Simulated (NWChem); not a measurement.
Run report: LiH, energy and gradient calculation

The run: energy and gradient calculation of LiH, SMILES [LiH]. Method and program: HF/STO-3G, RHF (NWChem 7.3.0).

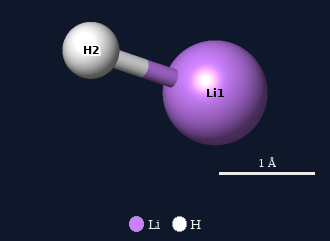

**Figure 1.** The structure as given in the input (ball-and-stick view, seen at a tilt; atoms are numbered from 1 in the order of the input). Sticks mark near contacts.

Input file:
```
start run
memory total 2200 mb
geometry units angstroms noautosym nocenter noautoz
Li    0.000000    0.000000    0.000000
H     0.000000    0.000000    1.595700
end
basis spherical bse
* library STO-3G
end
scf
thresh 1e-08
maxiter 80
end
task scf gradient
```

Run as:
```bash
nwchem run.nw > run.out
```

Log:
```
Northwest Computational Chemistry Package (NWChem) 7.3.0
             --------------------------------------------------------

           Job information
           ---------------

    nwchem branch   = 7.3.0
    use scalapack   = T
    input           = run.nw
    prefix          = run.
    data base       = ./run.db
    status          = startup
    nproc           =        1

           Memory information
           ------------------

    heap     =     72089598 doubles =      550.0 Mbytes
    stack    =     72089595 doubles =      550.0 Mbytes
    global   =    144179200 doubles =     1100.0 Mbytes (distinct from heap & stack)
    total    =    288358393 doubles =     2200.0 Mbytes
    verify   = yes
    hardfail = no

           Directory information
           ---------------------

  0 permanent = .
  0 scratch   = .

                                NWChem Input Module
                                -------------------

 Scaling coordinates for geometry "geometry" by  1.889725989
 (inverse scale =  0.529177249)

                             Geometry "geometry" -> ""
                             -------------------------

 Output coordinates in angstroms (scale by  1.889725989 to convert to a.u.)

  No.       Tag          Charge          X              Y              Z
 ---- ---------------- ---------- -------------- -------------- --------------
    1 Li                   3.0000     0.00000000     0.00000000     0.00000000
    2 H                    1.0000     0.00000000     0.00000000     1.59570000

      Atomic Mass
      -----------

      Li                 7.016000
      H                  1.007825

 Effective nuclear repulsion energy (a.u.)       0.9948810848

            Nuclear Dipole moment (a.u.)
            ----------------------------
        X                 Y               Z
 ---------------- ---------------- ----------------
     0.0000000000     0.0000000000     3.0154357600

            XYZ format geometry
            -------------------
     2
 geometry
 Li                    0.00000000     0.00000000     0.00000000
 H                     0.00000000     0.00000000     1.59570000

 ==============================================================================
                                internuclear distances
 ------------------------------------------------------------------------------
       center one      |      center two      | atomic units |  angstroms
 ------------------------------------------------------------------------------
    2 H                |   1 Li               |     3.01544  |     1.59570
 ------------------------------------------------------------------------------
                         number of included internuclear distances:          1
 ==============================================================================

 Summary of "ao basis" -> "" (spherical)
 ------------------------------------------------------------------------------
       Tag                 Description            Shells   Functions and Types
 ---------------- ------------------------------  ------  ---------------------
 *                           STO-3G                   on all atoms

                      Basis "ao basis" -> "ao basis" (spherical)
                      -----
  [basis functions not shown]

 Summary of "ao basis" -> "ao basis" (spherical)
 ------------------------------------------------------------------------------
       Tag                 Description            Shells   Functions and Types
 ---------------- ------------------------------  ------  ---------------------
 Li                          STO-3G                  3        5   2s1p
 H                           STO-3G                  1        1   1s

                                 NWChem SCF Module
                                 -----------------

  ao basis        = "ao basis"
  functions       =     6
  atoms           =     2
  closed shells   =     2
  open shells     =     0
  charge          =   0.00
  wavefunction    = RHF
  input vectors   = atomic
  output vectors  = ./run.movecs
  use symmetry    = F
  symmetry adapt  = F

 Summary of "ao basis" -> "ao basis" (spherical)
 ------------------------------------------------------------------------------
       Tag                 Description            Shells   Functions and Types
 ---------------- ------------------------------  ------  ---------------------
 Li                          STO-3G                  3        5   2s1p
 H                           STO-3G                  1        1   1s

 Forming initial guess at       0.0s

      Superposition of Atomic Density Guess
      -------------------------------------

 Sum of atomic energies:          -7.78210786

      Non-variational initial energy
      ------------------------------

 Total energy =      -7.569343
 1-e energy   =     -12.155024
 2-e energy   =       3.590800
 HOMO         =      -0.245903
 LUMO         =       0.036609

 Starting SCF solution at       0.0s

 ----------------------------------------------
         Quadratically convergent ROHF

 Convergence threshold     :          1.000E-08
 Maximum no. of iterations :           80
 Final Fock-matrix accuracy:          1.000E-10
 ----------------------------------------------

              iter       energy          gnorm     gmax       time
             ----- ------------------- --------- --------- --------
                 1       -7.8528332598  2.09D-01  2.02D-01      0.0
                 2       -7.8612712453  3.71D-02  3.31D-02      0.0
                 3       -7.8620008058  1.55D-03  1.35D-03      0.0
                 4       -7.8620020917  2.97D-06  2.48D-06      0.0
                 5       -7.8620020917  3.72D-11  3.08D-11      0.0

       Final RHF  results
       ------------------

         Total SCF energy =     -7.862002091728
      One-electron energy =    -12.445167670298
      Two-electron energy =      3.588284493781
 Nuclear repulsion energy =      0.994881084790

        Time for solution =      0.0s

             Final eigenvalues
             -----------------

              1
    1   -2.3487
    2   -0.2856
    3    0.0783
    4    0.1639
    5    0.1639
    6    0.5489

                       ROHF Final Molecular Orbital Analysis
                       -------------------------------------

 Vector    2  Occ=2.000000D+00  E=-2.856368D-01
              MO Center= -5.5D-17,  8.4D-17,  1.3D+00, r^2= 1.5D+00
   Bfn.  Coefficient  Atom+Function         Bfn.  Coefficient  Atom+Function
  ----- ------------  ---------------      ----- ------------  ---------------
     6      0.548827  2 H  s                  2      0.454864  1 Li s
     5      0.346172  1 Li pz                 1     -0.167371  1 Li s

 Vector    3  Occ=0.000000D+00  E= 7.825472D-02
              MO Center=  2.8D-17, -4.4D-17, -8.6D-01, r^2= 2.6D+00
   Bfn.  Coefficient  Atom+Function         Bfn.  Coefficient  Atom+Function
  ----- ------------  ---------------      ----- ------------  ---------------
     2      0.799605  1 Li s                  5     -0.612128  1 Li pz
     1     -0.209988  1 Li s

 Vector    4  Occ=0.000000D+00  E= 1.639389D-01
              MO Center=  5.1D-17, -1.3D-18,  2.8D-33, r^2= 3.3D+00
   Bfn.  Coefficient  Atom+Function         Bfn.  Coefficient  Atom+Function
  ----- ------------  ---------------      ----- ------------  ---------------
     3      0.999668  1 Li px

 Vector    5  Occ=0.000000D+00  E= 1.639389D-01
              MO Center= -1.1D-18, -4.2D-17,  6.8D-33, r^2= 3.3D+00
   Bfn.  Coefficient  Atom+Function         Bfn.  Coefficient  Atom+Function
  ----- ------------  ---------------      ----- ------------  ---------------
     4      0.999668  1 Li py

 Vector    6  Occ=0.000000D+00  E= 5.489067D-01
              MO Center= -4.8D-17, -2.4D-17,  9.6D-01, r^2= 2.6D+00
   Bfn.  Coefficient  Atom+Function         Bfn.  Coefficient  Atom+Function
  ----- ------------  ---------------      ----- ------------  ---------------
     6      1.186958  2 H  s                  5     -0.980758  1 Li pz
     2     -0.704404  1 Li s

 center of mass
 --------------
 x =   0.00000000 y =   0.00000000 z =   0.37875098

 moments of inertia (a.u.)
 ------------------
           8.012968234169           0.000000000000           0.000000000000
           0.000000000000           8.012968234169           0.000000000000
           0.000000000000           0.000000000000           0.000000000000

  Mulliken analysis of the total density
  --------------------------------------

    Atom       Charge   Shell Charges
 -----------   ------   -------------------------------------------------------
    1 Li   3     3.02   1.99  0.59  0.43
    2 H    1     0.98   0.98

       Multipole analysis of the density wrt the origin
       ------------------------------------------------

     L   x y z        total         open         nuclear
     -   - - -        -----         ----         -------
     0   0 0 0     -0.000000      0.000000      4.000000

     1   1 0 0      0.000000      0.000000      0.000000
     1   0 1 0     -0.000000      0.000000      0.000000
     1   0 0 1     -1.911157      0.000000      3.015436

     2   2 0 0     -3.924524      0.000000      0.000000
     2   1 1 0      0.000000      0.000000      0.000000
     2   1 0 1      0.000000      0.000000      0.000000
     2   0 2 0     -3.924524      0.000000      0.000000
     2   0 1 1     -0.000000      0.000000      0.000000
     2   0 0 2     -6.565280      0.000000      9.092853

                              NWChem Gradients Module
                              -----------------------

  wavefunction    =   RHF

                         RHF ENERGY GRADIENTS

    atom               coordinates                        gradient
                 x          y          z           x          y          z
   1 Li      0.000000   0.000000   0.000000   -0.000000   0.000000  -0.016530
   2 H       0.000000   0.000000   3.015436    0.000000  -0.000000   0.016530

                 ----------------------------------------
                 |  Time  |  1-e(secs)   |  2-e(secs)   |
                 ----------------------------------------
                 |  CPU   |       0.00   |       0.00   |
                 ----------------------------------------
                 |  WALL  |       0.00   |       0.00   |
                 ----------------------------------------

 Task  times  cpu:        0.0s     wall:        0.0s
 Total times  cpu:        0.0s     wall:        0.0s
```

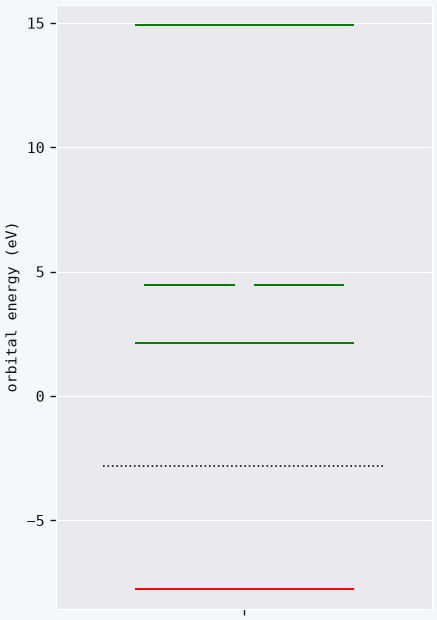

**Figure 2.** Orbital energies near the frontier; the dotted line parts filled from empty levels, and levels within 0.02 eV of each other stand side by side. Highest filled −7.77 eV, lowest empty 2.13 eV, 9.90 eV apart.

Key numbers:

| quantity | value |
| --- | --- |
| outcome | converged |
| total energy | −7.862002 hartree |
| basis functions | 6 |
| largest force | 0.850 eV/Å |
| HOMO | −7.77 eV |
| LUMO | 2.13 eV |
| dipole moment | 4.86 D |
| hardware | 1 thread of Intel Xeon (Granite Rapids), 64 GiB of memory available, shared host |
| wall time | 0.58 s |
| peak memory | 0.097 GiB |
